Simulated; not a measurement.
# Work function of Ba(110): what the settings cost and change

Aim: the work function of Ba(110) against thickness and vacuum, with the cost.

Main program and level: unnamed code; plane-wave DFT, PBE, built-in PAW.

## Step 1: Set-up

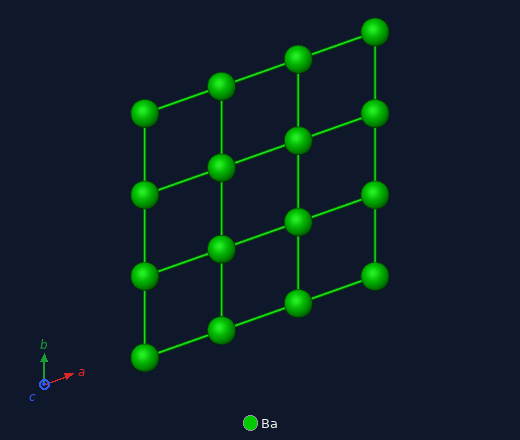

The cell as given, from above (barium green). 3×3×1 cells are drawn. Some periodic images of atoms are drawn too.

The cell holds 1 atom: 1 Ba. Cell: a = 4.347 Å, b = 4.347 Å, c = 18.000 Å, α = 90.0°, β = 90.0°, γ = 70.5°. Vacuum lies along c.

## Step 2: Slab, setting 1 layer

A work function rests on the faint tail of the density, so the SCF threshold is tight. The slab grows from one layer, at fixed mesh and 18 Å of vacuum; then the vacuum is varied on one slab.

File input.yaml:

```yaml
crystal:
  lattice:
    - [3.5496760416, -2.51, 0.0]
    - [3.5496760416, 2.51, 0.0]
    - [0.0, 0.0, 18.0]
  atoms:
    - { symbol: Ba, position: [0.0, 0.0, 0.5] }
kpoints:
  mp_grid: { grid: [10, 10, 1] }
hamiltonian:
  xc: pbe
scf:
  occupations: { method: fermi_dirac, width: 0.1 }
  convergence: { dr2_threshold: 1.0e-09 }
efield:
  axis: 3
  dipole_correction: true
  ramp_position: 0.97
  ramp_width: 0.06
output:
  write_potential: true
  write_density: true
  volumetric_format: npy
  elf: true
```

On the command line:

```console
dft run input.yaml --threads 2 --pin off --max-ram 3072MiB --backend cpu --events-out ev --progress --plain --runs-dir out
```

Numbers of over 12 decimals in the logs are rounded to 6 here.

The program printed:

```text
Engine: dft, aarch64-unknown-linux-gnu
Pseudopotentials: kind: paw
Pseudopotential: Ba, paw, valence charge 10, recommended cutoff 420 eV (normal), Ba.paw
Functional definition: PBE
  parameter kappa = 0.804
  parameter beta = 0.066725
  exchange = pbe_x(kappa = kappa, mu = beta*pi^2/3)
  correlation = pbe_c(beta = beta)
Crystal: 1 atoms, lattice volume = 320.749 Å³
Basis set: ecut = 420 eV, 6287 PW (Γ)
Bands: 9, of which v1, the nominal top of the filled ones, is band 5 counted from 1 (4 counted from 0)
Symmetry: 4 space group operations
k-points: 31 of 100
Non-local potential: Ba, projectors of the file, l = 0: 3, l = 1: 2, l = 2: 2, l = 3: 2
PAW form: soft (Blöchl's): semilocal exchange-correlation on the pseudo side does not see the compensation charge
PAW one-centre angular grid: Ba, 194 points (default); XC on 64 Gauss nodes
Initial density: superposition of atomic densities (neutral atoms: chi_scale 0, normalization atom), corrected by the library's trained network
Initial wavefunctions: pseudopotential atomic-orbital guess
Functional: x = pbe(κ = 0.804, μ = 0.219515), c = pbe(β = 0.066725)
SCF iter   1: F=—  HF=-5948.788673 eV  |F-HF|=—  |Δ(HF+E_count)|=         —  Δρ=7.32e-4  dr2=4.33e-3  ethr=1.77e-3  p=-0.000 e·Å  D=-2.90e-16 V/Å  ΔV_dip=0.00 eV  dr2_dipole=5.33e-9  V_vac-E_F(+/−)=2.47/2.47 eV  ⟨swp⟩=9.2  Hψ=3036  notcnv=0
efield: sawtooth ramp at fractional position 0.9700 (set: `efield.ramp_position`, or a place that a band, a saddle search or an elastic batch's reference lends), width 0.0600; the density the first Hamiltonian is built on has a dipole p = -0.000 e·Å; the dipole correction subtracts the counter field D = -2.90e-16 V/Å, which shifts the + side's vacuum level by +0.00 eV against the − side's; the planar-averaged density in the ramp window peaks in size at 1.3e-5 e/Å³
preconditioner: auto → LDOS  [metal: Δε(μ)=0.119 eV  Ē_g=1.855 eV  σ=0.100 eV  W_gap=0.29  n_scr=8 (ndim 8)  ℏωp=2.9 eV  f_vac=0.631  D(μ)=2.42/eV (n_scr^D=6)  β→1.0]
SCF iter   2: F=—  HF=-5948.790903 eV  |F-HF|=—  |Δ(HF+E_count)|=   2.23e-3  Δρ=3.58e-4  dr2=5.71e-4  ethr=4.33e-5  p=0.000 e·Å  D=3.66e-6 V/Å  ΔV_dip=-0.00 eV  dr2_dipole=3.12e-8  V_vac-E_F(+/−)=2.42/2.42 eV  ⟨swp⟩=2.2  Hψ=744  notcnv=0
SCF iter   3: F=—  HF=-5948.791039 eV  |F-HF|=—  |Δ(HF+E_count)|=   1.36e-4  Δρ=1.08e-4  dr2=1.91e-4  ethr=5.71e-6  p=-0.000 e·Å  D=-6.95e-6 V/Å  ΔV_dip=0.00 eV  dr2_dipole=1.71e-8  V_vac-E_F(+/−)=2.41/2.41 eV  ⟨swp⟩=2.7  Hψ=493  notcnv=0
SCF iter   4: F=—  HF=-5948.791053 eV  |F-HF|=—  |Δ(HF+E_count)|=   1.43e-5  Δρ=4.14e-5  dr2=6.62e-6  ethr=1.91e-6  p=0.000 e·Å  D=2.92e-6 V/Å  ΔV_dip=-0.00 eV  dr2_dipole=8.92e-9  V_vac-E_F(+/−)=2.39/2.39 eV  ⟨swp⟩=2.1  Hψ=357  notcnv=0
SCF iter   5: F=—  HF=-5948.791056 eV  |F-HF|=—  |Δ(HF+E_count)|=   2.72e-6  Δρ=1.20e-5  dr2=1.65e-6  ethr=6.62e-8  p=-0.000 e·Å  D=-3.94e-6 V/Å  ΔV_dip=0.00 eV  dr2_dipole=1.16e-8  V_vac-E_F(+/−)=2.39/2.39 eV  ⟨swp⟩=3.0  Hψ=487  notcnv=0
SCF iter   6: F=—  HF=-5948.791032 eV  |F-HF|=—  |Δ(HF+E_count)|=   2.35e-5  Δρ=4.43e-6  dr2=1.95e-7  ethr=1.65e-8  p=0.000 e·Å  D=3.16e-6 V/Å  ΔV_dip=-0.00 eV  dr2_dipole=8.33e-9  V_vac-E_F(+/−)=2.39/2.39 eV  ⟨swp⟩=2.8  Hψ=470  notcnv=0
SCF iter   7: F=—  HF=-5948.791032 eV  |F-HF|=—  |Δ(HF+E_count)|=   4.11e-8  Δρ=1.46e-6  dr2=1.72e-8  ethr=1.95e-9  p=-0.000 e·Å  D=-1.57e-6 V/Å  ΔV_dip=0.00 eV  dr2_dipole=1.89e-9  V_vac-E_F(+/−)=2.39/2.39 eV  ⟨swp⟩=3.0  Hψ=500  notcnv=0
SCF iter   8: F=—  HF=-5948.791032 eV  |F-HF|=—  |Δ(HF+E_count)|=   4.51e-9  Δρ=5.16e-7  dr2=1.63e-9  ethr=1.72e-10  p=0.000 e·Å  D=3.54e-7 V/Å  ΔV_dip=-0.00 eV  dr2_dipole=1.07e-10  V_vac-E_F(+/−)=2.39/2.39 eV  ⟨swp⟩=2.5  Hψ=444  notcnv=0
SCF iter   9: F=-5948.791032 eV  HF=-5948.791032 eV  |F-HF|=6.37e-11  |Δ(HF+E_count)|=   1.07e-9  Δρ=7.89e-8  dr2=4.66e-11  ethr=1.00e-11  p=-0.000 e·Å  D=-1.96e-8 V/Å  ΔV_dip=0.00 eV  dr2_dipole=9.98e-16  V_vac-E_F(+/−)=2.39/2.39 eV  ⟨swp⟩=2.6  Hψ=795  notcnv=0
SCF 1 converged in 9 iterations: F = -5948.791032 eV  dr2 = 4.66e-11
  greatest PAW one-centre occupation: 0.959 electrons in one spin orbital (limit 2), on the Ba atom at site 0 (counted from 0), in its partial waves of l = 0
WARN: The output density's exchange-correlation potential varies sharply where the density is thin. Do not read a vacuum level from v_tot or v_xc, or from such a field of the output density. On a cell that repeats whose density bears no net charge and no dipole along the vacuum's axis use v_es (v_loc + v_h of the components); under efield.dipole_correction with no amplitude use v_es + v_field, which holds any externa [...]
SCF converged after 9 iterations
Free energy (F): -5948.791032 eV
Harris-Foulkes:  -5948.791032 eV  (|F-HF|=6.37e-11)
Internal energy: -5948.702897 eV  (E = F + TS)
E sigma→0 (E₀):  -5948.746965 eV
Entropy (-TS):   -0.088136 eV (-88.136 meV/atom)
Fermi energy:    -0.591904 eV
Dipole field:    D = 0.000000 V/Å  (p = 0.000000 e·Å, saw-weighted, corrected)
Work function:   Φ+ = 2.3873 eV   Φ− = 2.3873 eV
Levels:          The Fermi level and band energies are counted from a zero that moves with the ramp; work functions are not
--- Per-component energies (eV) ---
  E_band       = -155.570916
  E_kinetic    = 165.365765
  E_local      = -1537.737164  (includes V_loc(G=0)·N_el)
  E_nonlocal   = 57.041097
  E_hartree    = 663.824167
  E_xc         = -165.464315
  E_vxc        = -132.146905  (∫ρ·V_xc dr)
  E_paw        = -5225.792599  (= ΣΔE_a)
  E_vpaw       = -35.741901  (= ΣTr[D̂ρ^β])
  E_aug_tail   = -0.000002  (compensation charges beyond the density's cutoff)
  E_efield     = 0.000000  (sawtooth field / dipole correction)
  E_vefield    = 0.000000  (∫n·V_field dr)
  E_ewald      = 94.060154
  E_smearing   = -0.088136  (= −TS)
  E_closure    = -0.000000  (closes the sum)
  Σ components = -5948.791032   (vs F -5948.791032, Δ=0.00e0)
--- Band table (eV; the first three rows and the last of 31) ---
  k-point 0: bands = ["-30.2649", "-15.5761", "-15.1910", "-15.1647", "-2.7213", "-0.3193", "-0.2013", "0.0878", "1.5647"]
  k-point 1: bands = ["-30.2629", "-15.5725", "-15.2135", "-15.1749", "-2.5820", "-0.3150", "-0.1280", "0.1015", "1.6471"]
  k-point 2: bands = ["-30.2578", "-15.5631", "-15.2920", "-15.1808", "-2.2014", "-0.3287", "-0.0353", "0.2136", "1.5825"]
  k-point 30: bands = ["-30.2291", "-15.5356", "-15.5139", "-15.3445", "-1.1418", "-0.3481", "1.0215", "1.0469", "1.0593"]
```

Run time: 21 s. Hardware: 2 threads of Arm Neoverse N1, shared host; peak memory 0.46 GiB.

Numbers from this step:

| Item | Value |
| --- | --- |
| energy at zero smearing | -5948.7470 eV |
| work function, upper face | 2.387 eV |

Running mean over 3.55 Å of the planar mean; the ramp of the sawtooth is left out. Table of electron's electrostatic potential energy less the Fermi level by z:

```tsv
z (Å)	electron's electrostatic potential energy less the Fermi level (eV)
3	2.38
4	2.37
5	2.29
6	1.89
7	-0.0274
8	-2.71
9	-3.41
10	-2.71
11	-0.0274
12	1.89
13	2.29
14	2.37
15	2.38
```

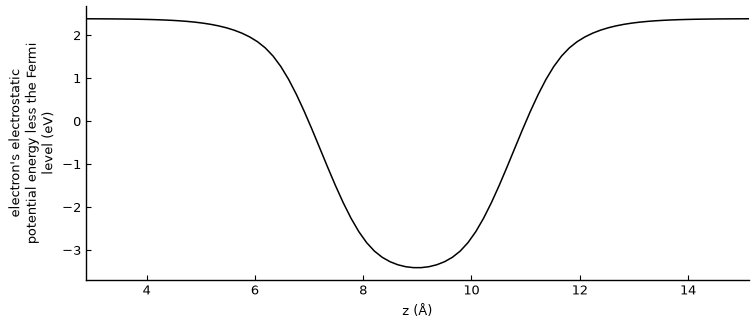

Electron's electrostatic potential energy less the Fermi level against z.

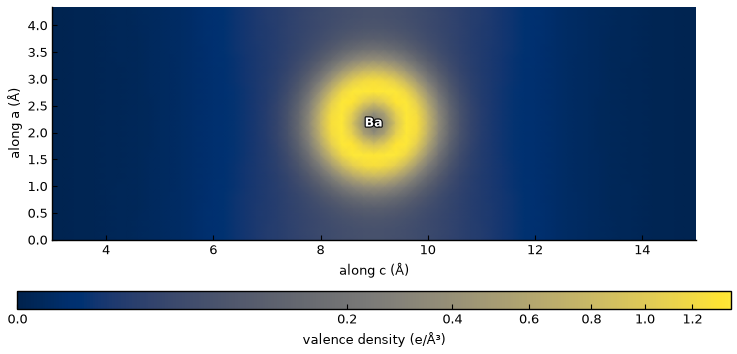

Valence density in the ca plane at fractional y = 0.000, with atoms of Ba within 0.2 Å of it. It is the smooth field of the valence electrons, not physical close to the nuclei. The map starts off the cell's origin, so that atoms lie inside it. The colour scale is stretched toward low values. The far vacuum is left out of the map.

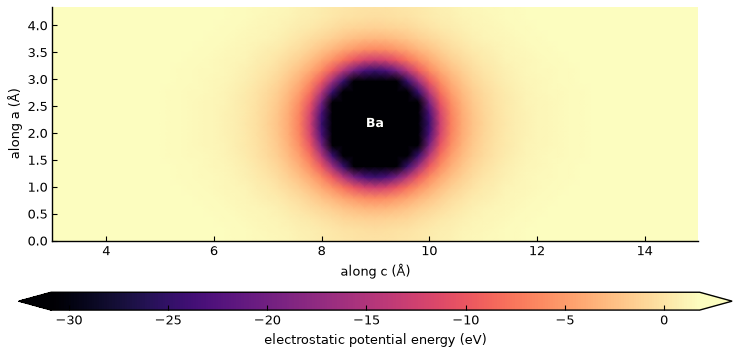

Electrostatic potential energy in the ca plane at fractional y = 0.000, with atoms of Ba within 0.2 Å of it. With pseudopotentials it is smooth inside the atoms' cores, unlike the true potential. The map starts off the cell's origin, so that atoms lie inside it. The far vacuum is left out of the map.

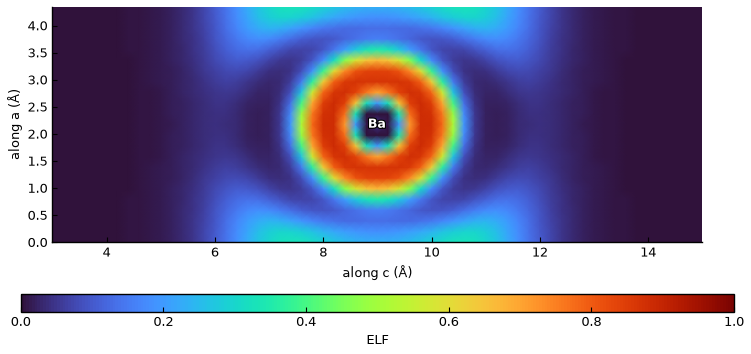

ELF in the ca plane at fractional y = 0.000, with atoms of Ba within 0.2 Å of it. It is the smooth field of the valence electrons, not physical close to the nuclei. The map starts off the cell's origin, so that atoms lie inside it. The far vacuum is left out of the map.

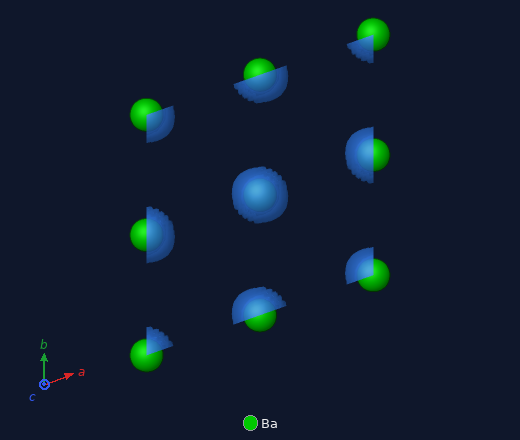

Surface of ELF = 0.81. 2×2×1 cells are drawn.

The work function is 2.387 eV.

## Step 3: Slab, 2 atoms

System of this step: Ba(110). The cell holds 2 atoms: 2 Ba. Cell: a = 4.347 Å, b = 4.347 Å, c = 21.550 Å, α = 90.0°, β = 90.0°, γ = 70.5°. Vacuum lies along c.

input.yaml, the sections that differ from step 2:

```yaml
crystal:
  lattice:
    - [3.5496760416, -2.51, 0.0]
    - [3.5496760416, 2.51, 0.0]
    - [0.0, 0.0, 21.5496760416]
  atoms:
    - { symbol: Ba, position: [0.0, 0.0, 0.417639689] }
    - { symbol: Ba, position: [0.5, 0.5, 0.582360311] }
output:
  write_potential: true
  write_density: true
  volumetric_format: npy
# kpoints, hamiltonian, scf, efield: as in step 2
```

The program printed:

```text
[...]
Crystal: 2 atoms, lattice volume = 384.002 Å³
Basis set: ecut = 420 eV, 7519 PW (Γ)
Bands: 14, of which v1, the nominal top of the filled ones, is band 10 counted from 1 (9 counted from 0)
Symmetry: 4 space group operations
k-points: 31 of 100
[...]
k-point 1: bands = [... 6 lower, -13.7520, -13.7442, -1.8278, -0.9032, 0.8220, 0.9383, 1.1419, 1.6294, ... 4 higher]
  k-point 2: bands = [... 6 lower, -13.7698, -13.7500, -1.4553, -0.5553, 0.8836, 0.9010, 1.0987, 1.4791, ... 4 higher]
  k-point 30: bands = [... 6 lower, -13.9042, -13.8933, -0.1779, -0.0023, 0.2037, 1.4100, 1.5428, 2.0237, ... 4 higher]
[key lines of the parts left out:]
SCF converged after 9 iterations
Free energy (F): -11898.444780 eV
Fermi energy:    0.419702 eV
Dipole field:    D = -0.000001 V/Å  (p = -0.000002 e·Å, saw-weighted, corrected)
Work function:   Φ+ = 2.4285 eV   Φ− = 2.4285 eV
```

It took 40 s on 2 threads; peak memory 0.6 GiB; 58 s of CPU time.

The work function is 2.429 eV, +0.041 eV from the run “1 layer”, at 2.1 times its CPU time.

## Step 4: Run, 3 atoms

System of this step: Ba(110). The cell holds 3 atoms: 3 Ba. Its edges and angles: a = 4.347 Å, b = 4.347 Å, c = 25.099 Å, α = 90.0°, β = 90.0°, γ = 70.5°. Vacuum lies along c.

input.yaml, the sections that differ from step 3:

```yaml
crystal:
  lattice:
    - [3.5496760416, -2.51, 0.0]
    - [3.5496760416, 2.51, 0.0]
    - [0.0, 0.0, 25.0993520831]
  atoms:
    - { symbol: Ba, position: [0.0, 0.0, 0.3585749931] }
    - { symbol: Ba, position: [0.5, 0.5, 0.5] }
    - { symbol: Ba, position: [0.0, 0.0, 0.6414250069] }
# kpoints, hamiltonian, scf, efield, output: as in step 3
```

The program printed:

```text
[...]
Crystal: 3 atoms, lattice volume = 447.255 Å³
Basis set: ecut = 420 eV, 8757 PW (Γ)
Bands: 19, of which v1, the nominal top of the filled ones, is band 15 counted from 1 (14 counted from 0)
Symmetry: 4 space group operations
k-points: 31 of 100
[...]
k-point 1: bands = [... 11 lower, -12.6237, -1.2225, -0.6184, 0.1277, 1.5810, 1.6988, 1.8764, 2.0801, ... 4 higher]
  k-point 2: bands = [... 11 lower, -12.6400, -0.8475, -0.2742, 0.4676, 1.5915, 1.6991, 1.8403, 1.9710, ... 4 higher]
  k-point 30: bands = [... 11 lower, -12.7494, 0.4608, 0.7389, 0.7908, 0.8021, 1.3809, 2.1016, 2.3978, ... 4 higher]
[key lines of the parts left out:]
SCF converged after 8 iterations
Free energy (F): -17847.986172 eV
Fermi energy:    1.185665 eV
Dipole field:    D = -0.000001 V/Å  (p = -0.000003 e·Å, saw-weighted, corrected)
Work function:   Φ+ = 2.4391 eV   Φ− = 2.4391 eV
```

It took 52 s on 2 threads; peak memory 0.72 GiB; 88 s of CPU time.

The work function is 2.439 eV, +0.011 eV from the run “2 layers”, at 1.5 times its CPU time.

## Step 5: Run, 4 atoms

System of this step: Ba(110). The cell holds 4 atoms: 4 Ba. Its edges and angles: a = 4.347 Å, b = 4.347 Å, c = 28.649 Å, α = 90.0°, β = 90.0°, γ = 70.5°. Vacuum lies along c.

input.yaml, the sections that differ from step 4:

```yaml
crystal:
  lattice:
    - [3.5496760416, -2.51, 0.0]
    - [3.5496760416, 2.51, 0.0]
    - [0.0, 0.0, 28.6490281247]
  atoms:
    - { symbol: Ba, position: [0.0, 0.0, 0.3141467823] }
    - { symbol: Ba, position: [0.5, 0.5, 0.4380489274] }
    - { symbol: Ba, position: [0.0, 0.0, 0.5619510726] }
    - { symbol: Ba, position: [0.5, 0.5, 0.6858532177] }
# kpoints, hamiltonian, scf, efield, output: as in step 4
```

The program printed:

```text
[...]
Crystal: 4 atoms, lattice volume = 510.508 Å³
Basis set: ecut = 420 eV, 10005 PW (Γ)
Bands: 24, of which v1, the nominal top of the filled ones, is band 20 counted from 1 (19 counted from 0)
Symmetry: 4 space group operations
k-points: 31 of 100
[...]
k-point 0: bands = [... 16 lower, -0.8512, -0.4243, 0.1775, 0.6952, 2.1771, 2.1978, 2.4532, 2.5833, ... 4 higher]
  k-point 1: bands = [... 16 lower, -0.7148, -0.2941, 0.3055, 0.8310, 2.1918, 2.2296, 2.4507, 2.5640, ... 4 higher]
  k-point 2: bands = [... 16 lower, -0.3363, 0.0553, 0.6318, 1.1778, 2.1705, 2.2752, 2.4065, 2.4139, ... 4 higher]
  k-point 30: bands = [... 16 lower, 0.9869, 1.2342, 1.3183, 1.3439, 1.4134, 1.6778, 2.2787, 2.5956, ... 4 higher]
[key lines of the parts left out:]
SCF converged after 9 iterations
Free energy (F): -23797.550948 eV
Fermi energy:    1.756349 eV
Dipole field:    D = 0.000003 V/Å  (p = 0.000008 e·Å, saw-weighted, corrected)
Work function:   Φ+ = 2.4403 eV   Φ− = 2.4404 eV
```

Wall time 92 s (2 threads); peak memory 0.84 GiB; 2 min of CPU time.

The work function is 2.440 eV, +0.001 eV from the run “3 layers”, at 1.4 times its CPU time.

## Step 6: Slab, 5 atoms

System of this step: Ba(110). The cell holds 5 atoms: 5 Ba. Cell: a = 4.347 Å, b = 4.347 Å, c = 32.199 Å, α = 90.0°, β = 90.0°, γ = 70.5°. Vacuum lies along c.

input.yaml, the sections that differ from step 5:

```yaml
crystal:
  lattice:
    - [3.5496760416, -2.51, 0.0]
    - [3.5496760416, 2.51, 0.0]
    - [0.0, 0.0, 32.1987041662]
  atoms:
    - { symbol: Ba, position: [0.0, 0.0, 0.2795143542] }
    - { symbol: Ba, position: [0.5, 0.5, 0.3897571771] }
    - { symbol: Ba, position: [0.0, 0.0, 0.5] }
    - { symbol: Ba, position: [0.5, 0.5, 0.6102428229] }
    - { symbol: Ba, position: [0.0, 0.0, 0.7204856458] }
# kpoints, hamiltonian, scf, efield, output: as in step 5
```

The program printed:

```text
[...]
Crystal: 5 atoms, lattice volume = 573.761 Å³
Basis set: ecut = 420 eV, 11241 PW (Γ)
Bands: 30, of which v1, the nominal top of the filled ones, is band 25 counted from 1 (24 counted from 0)
Symmetry: 4 space group operations
k-points: 31 of 100
[...]
k-point 0: bands = [... 21 lower, -0.1316, 0.3332, 0.8530, 1.2046, 2.6302, 2.6394, 2.8986, 2.9845, ... 6 higher]
  k-point 1: bands = [... 21 lower, -0.0005, 0.4598, 0.9816, 1.3420, 2.6548, 2.6598, 2.8958, 2.9699, ... 6 higher]
  k-point 2: bands = [... 21 lower, 0.3556, 0.7889, 1.3031, 1.6964, 2.6350, 2.6849, 2.8299, 2.8556, ... 6 higher]
  k-point 30: bands = [... 21 lower, 1.6380, 1.7037, 1.7336, 1.8562, 1.8760, 1.9791, 2.3889, 2.9353, ... 6 higher]
[key lines of the parts left out:]
SCF converged after 9 iterations
Free energy (F): -29747.111574 eV
Fermi energy:    2.204203 eV
Dipole field:    D = -0.000000 V/Å  (p = -0.000001 e·Å, saw-weighted, corrected)
Work function:   Φ+ = 2.4403 eV   Φ− = 2.4403 eV
```

It took 3 min on 2 threads; peak memory 1 GiB; 3.1 min of CPU time.

The work function is 2.440 eV, -0.000 eV from the run “4 layers”, at 1.5 times its CPU time.

## Step 7: Slab, 6 atoms

System of this step: Ba(110). The cell holds 6 atoms: 6 Ba. Cell: a = 4.347 Å, b = 4.347 Å, c = 35.748 Å, α = 90.0°, β = 90.0°, γ = 70.5°. Vacuum lies along c.

input.yaml, the sections that differ from step 6:

```yaml
crystal:
  lattice:
    - [3.5496760416, -2.51, 0.0]
    - [3.5496760416, 2.51, 0.0]
    - [0.0, 0.0, 35.7483802078]
  atoms:
    - { symbol: Ba, position: [0.0, 0.0, 0.2517596587] }
    - { symbol: Ba, position: [0.5, 0.5, 0.3510557952] }
    - { symbol: Ba, position: [0.0, 0.0, 0.4503519317] }
    - { symbol: Ba, position: [0.5, 0.5, 0.5496480683] }
    - { symbol: Ba, position: [0.0, 0.0, 0.6489442048] }
    - { symbol: Ba, position: [0.5, 0.5, 0.7482403413] }
# kpoints, hamiltonian, scf, efield, output: as in step 6
```

The program printed:

```text
[...]
Crystal: 6 atoms, lattice volume = 637.014 Å³
Basis set: ecut = 420 eV, 12465 PW (Γ)
Bands: 36, of which v1, the nominal top of the filled ones, is band 30 counted from 1 (29 counted from 0)
Symmetry: 4 space group operations
k-points: 31 of 100
[...]
k-point 0: bands = [... 26 lower, 0.4937, 0.9367, 1.3522, 1.5976, 2.9876, 2.9996, 3.2562, 3.3172, ... 8 higher]
  k-point 1: bands = [... 26 lower, 0.6207, 1.0619, 1.4830, 1.7361, 3.0088, 3.0236, 3.2532, 3.3054, ... 8 higher]
  k-point 2: bands = [... 26 lower, 0.9566, 1.3789, 1.8085, 2.0961, 3.0114, 3.0171, 3.1884, 3.2029, ... 8 higher]
  k-point 30: bands = [... 26 lower, 2.0615, 2.0734, 2.1153, 2.2261, 2.2511, 2.2633, 2.5526, 2.9594, ... 8 higher]
[key lines of the parts left out:]
SCF converged after 9 iterations
Free energy (F): -35696.672834 eV
Fermi energy:    2.562904 eV
Dipole field:    D = 0.000000 V/Å  (p = 0.000001 e·Å, saw-weighted, corrected)
Work function:   Φ+ = 2.4402 eV   Φ− = 2.4402 eV
```

Run time: 2.4 min. Hardware: 2 threads; peak memory 1.2 GiB.

The work function is 2.440 eV, -0.000 eV from the run “5 layers”, at 1.4 times its CPU time.

[end of part 1 of 2]

[Logs are printed without paths, hosts, clocks, repeated set-up lines and the standing remarks that a program may print on its own settings, such as how far it seeks lower states.]

[Hosts, paths, dates, database ids (printed as entryN), source tags and the programs' standing remarks are cut or masked in the printed files.]

[Maps of the electrostatic potential energy from the program leave out the sawtooth potential of an applied field or a dipole correction, so their vacuum need not be flat; planar profiles and work functions include it.]
